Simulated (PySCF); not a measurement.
## Electronic structure of C5H9ClOSi (SMILES C[SiH2]/C=C(/Cl)C(C)=O) in real space

Input

```
{"job": {"kind": "uv", "xc": "CAM-B3LYP", "basis": "def2-SVPD", "nstates": 8, "ntriplets": 3}, "charge": 0, "multiplicity": 1}
C     -2.521536     0.061342     0.240446
Si    -1.389279    -0.537348    -1.161599
C      0.114854    -1.464838    -0.465841
C      1.135512    -0.828051     0.099242
Cl     2.527356    -1.662045     0.736435
C      1.121062     0.638736     0.197597
C      2.315838     1.324865     0.782494
O      0.145122     1.242626    -0.202218
H     -2.052363     0.825486     0.848628
H     -3.431353     0.479878    -0.176458
H     -2.804677    -0.763410     0.888478
H     -1.035260     0.421654    -2.202855
H     -2.120098    -1.635009    -1.837458
H      0.142638    -2.540779    -0.537417
H      2.487638     0.964934     1.795173
H      3.199025     1.083788     0.193386
H      2.158520     2.400202     0.792058
```

Launched as:

```sh
OMP_NUM_THREADS=1 python probes_run.py task.json out
```

Geometry: GFN2-xTB.

Method: CAM-B3LYP/def2-SVPD, SCF density, gas phase (PySCF).

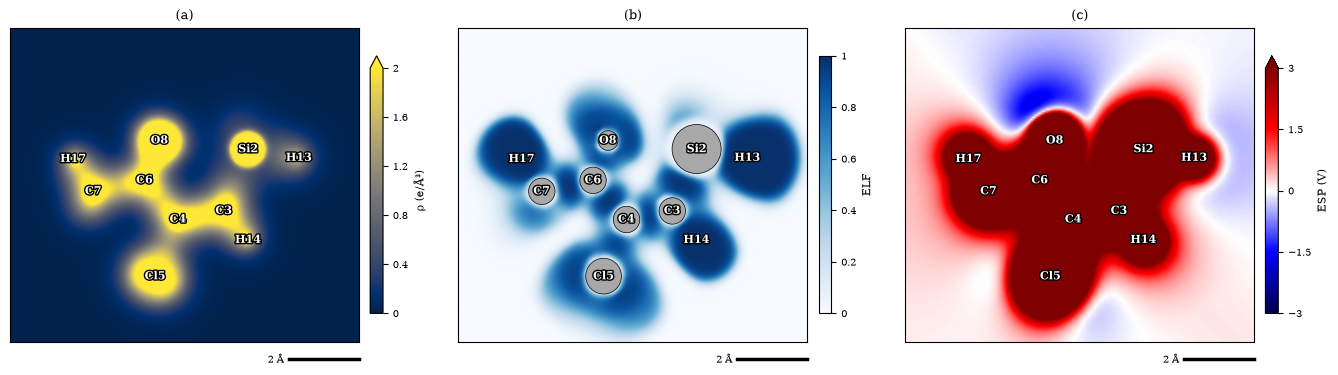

Figure 1. (a) total electron density; (b) electron localisation function; (c) molecular electrostatic potential on the plane of atoms Si2, C3 and C4. Grey discs cover the atomic cores in the ELF map.

Q: Describe what can be read from this map.

A:
- The plane passes through Si, C, Cl, O and H nuclei.
- C–O (1.22 Å): ρ at the midpoint is about 3.3 e/Å³; the ELF peaks at about 0.85 between the atoms (a short, multiple covalent bond).
- C–C (1.33 Å): the density is about 2.3 e/Å³ at the midpoint; the ELF peaks at about 0.95 between the atoms (a multiple bond).
- C–Cl (1.74 Å): the density is about 1.4 e/Å³ at the midpoint; the ELF peaks at about 0.90 between the atoms; localised, covalent bonding.
- C–Si (1.90 Å): the density is about 0.92 e/Å³ at the midpoint; the ELF peaks at about 1 between the atoms (a covalent bond).
- C–H (1.08 Å): the density is about 2 e/Å³ at the midpoint; the ELF climbs to about 1 towards the hydrogen, as it does in any bond to H; a covalent bond by its length.
- The ELF also peaks beside Cl5 and O8, away from the bonds: lone-pair regions.
- In this plane, outside the dense part of the molecule, the potential is most negative (−1.6 V) near O8.

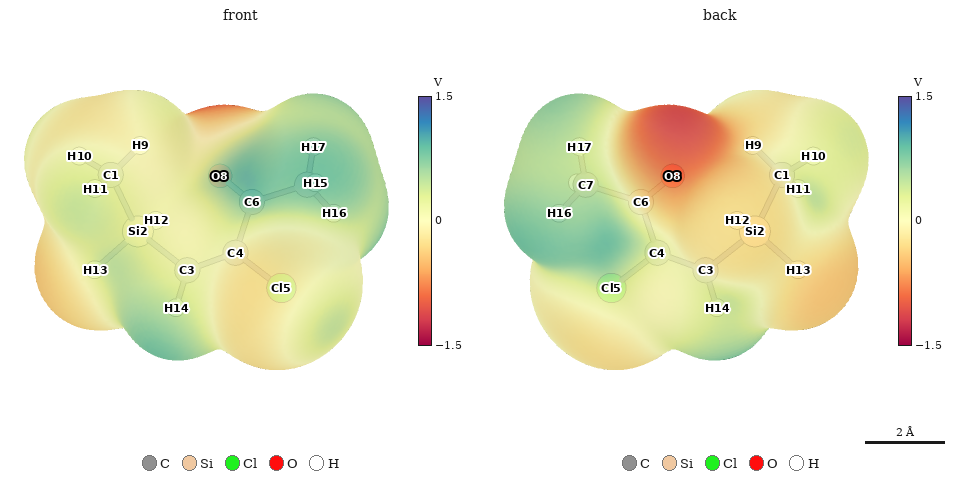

Figure 2. The molecular electrostatic potential painted on the density surface at 0.001 e/bohr³, seen from the front and from behind; the colour scale runs from red (negative) to blue (positive).

Q: Which sites attract a positive test charge, and which a negative one?

A: A positive charge is drawn to the negative regions and a negative charge to the positive ones. The most negative region (about −1.1 V) lies over O8, the most positive (about +0.9 V) over C6, C7, H15 and H16. Cl5 shows a σ-hole: about +0.5 V at the tip opposite its bond, against about 0.0 V on its flanks. O8 is a likely acceptor of a hydrogen bond.

Time and hardware: the TDDFT CAM-B3LYP/def2-SVPD run behind this (17 atoms in its input) took 2.3 min (wall time) on one thread of Arm Neoverse N1, with a peak memory of 1.1 GiB. The host was shared with other jobs, which can slow a run.
